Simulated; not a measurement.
## Electronic structure of C4N4O4Ti (SMILES O=C=[N][Ti]([N]=C=O)([N]=C=O)[N]=C=O) in real space

Input file:

```
crystal:
  periodic: [false, false, false]
  atoms:
    - {symbol: O, position_ang: [-2.619585, -0.782174, 3.228391]}
    - {symbol: C, position_ang: [-1.900586, -0.566396, 2.343375]}
    - {symbol: N, position_ang: [-1.154404, -0.342261, 1.424843]}
    - {symbol: Ti, position_ang: [0.003318, -0.000522, 0.001345]}
    - {symbol: N, position_ang: [0.457202, 1.809845, -0.010795]}
    - {symbol: C, position_ang: [0.743716, 2.979691, -0.019883]}
    - {symbol: O, position_ang: [1.020081, 4.106781, -0.028580]}
    - {symbol: N, position_ang: [1.548914, -1.028500, 0.196040]}
    - {symbol: C, position_ang: [2.544110, -1.695237, 0.321607]}
    - {symbol: O, position_ang: [3.503084, -2.337504, 0.442596]}
    - {symbol: N, position_ang: [-0.838857, -0.441665, -1.604763]}
    - {symbol: C, position_ang: [-1.381744, -0.729701, -2.640637]}
    - {symbol: O, position_ang: [-1.904847, -1.007057, -3.638739]}
basis:
  gaussian: {orbitals: def2-TZVPP}
hamiltonian: {xc: pbe0, dispersion: d4}
output: {orbitals: {seedname: orbitals}}
```

Launched as:

```sh
dft run in.yaml --threads 4 --pin off --events-out ev --progress --plain --max-ram 46080MiB --backend cuda --devices 0, --max-vram 37GiB
```

Geometry: PBE0-D4/def2-TZVP.

Method: RKS PBE0-D4/def2-TZVPP.

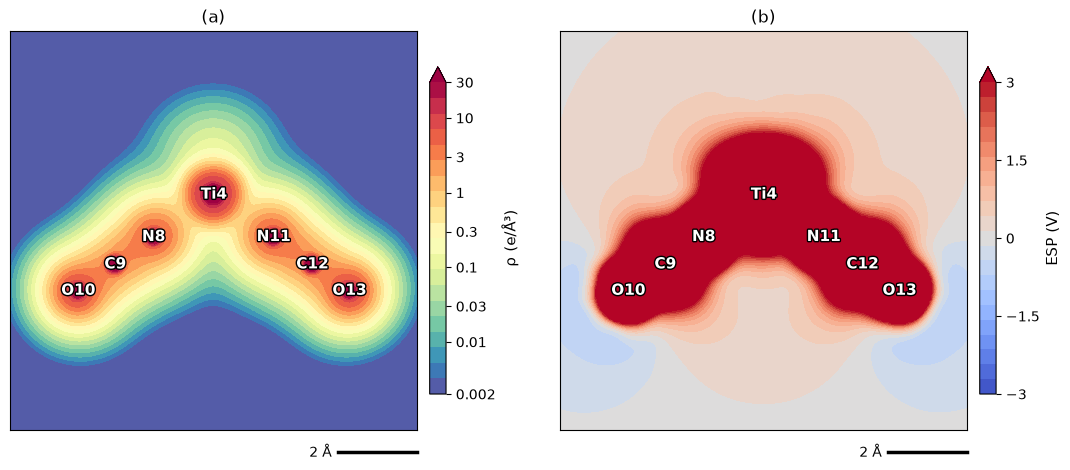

Figure 1. (a) electron density; (b) molecular electrostatic potential on the plane of atoms N8, Ti4 and N11.

> Interpret the plot.

The section cuts through Ti, N, C and O sites. C–O (1.16 Å): ρ at the midpoint is about 3.7 e/Å³. C–N (1.20 Å): ρ at the midpoint is about 3.2 e/Å³. Ti–N (1.87 Å): the density is about 0.9 e/Å³ at the midpoint. In this plane, outside the dense part of the molecule, the potential is most negative (−0.7 V) near O10 and O13.

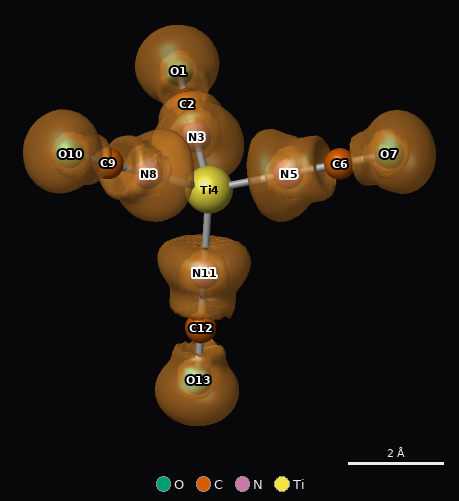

Figure 2. Isosurface of the ELF at 0.75 (orange), seen at a tilt. Only the valence region is drawn (cores and ρ < 0.01 e/Å³ removed).

> Where are the electrons localised?

At this value the surface marks out four regions on N in which the atom's valence shell and bonds are merged and four regions on O in which the atom's valence shell and bonds are merged. Profiles from the grid: C–O (1.16 Å): the ELF peaks at about 0.85 between the atoms: a multiple bond. C–N (1.20 Å): the ELF peaks at about 0.85 between the atoms; a short, multiple covalent bond.

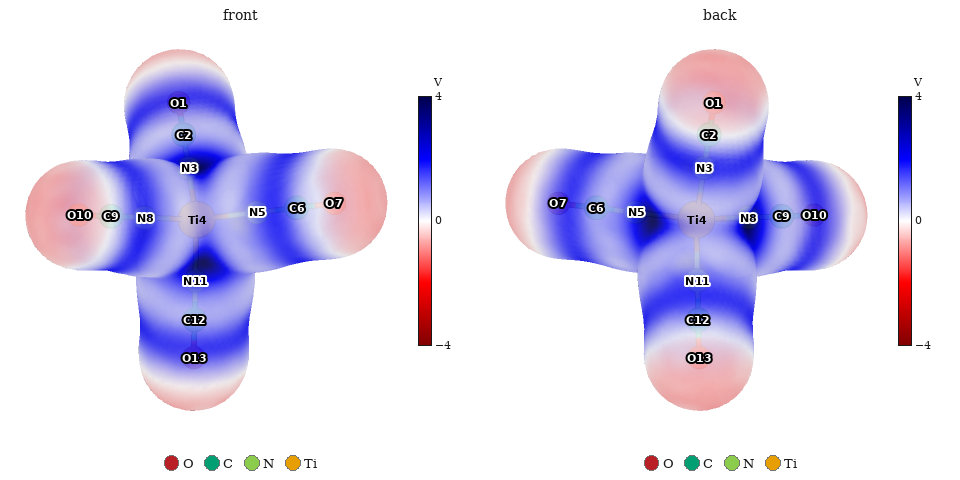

Figure 3. The molecular electrostatic potential painted on the density surface at 0.004 e/bohr³, seen from the front and from behind; red is negative and blue positive.

> Which sites attract a positive test charge, and which a negative one?

A positive charge is drawn to the negative regions and a negative charge to the positive ones. The most negative region (about −0.7 V) lies over O1, O7, O10 and O13, the most positive (about +3.7 V) over Ti4.

The PBE0-D4/def2-TZVPP single point behind this (13 atoms in its input) took 2.3 s on one NVIDIA H100 GPU, with 4 threads of AMD EPYC 7R13. The host and GPU were shared, so the time is rough. The program was a development build.
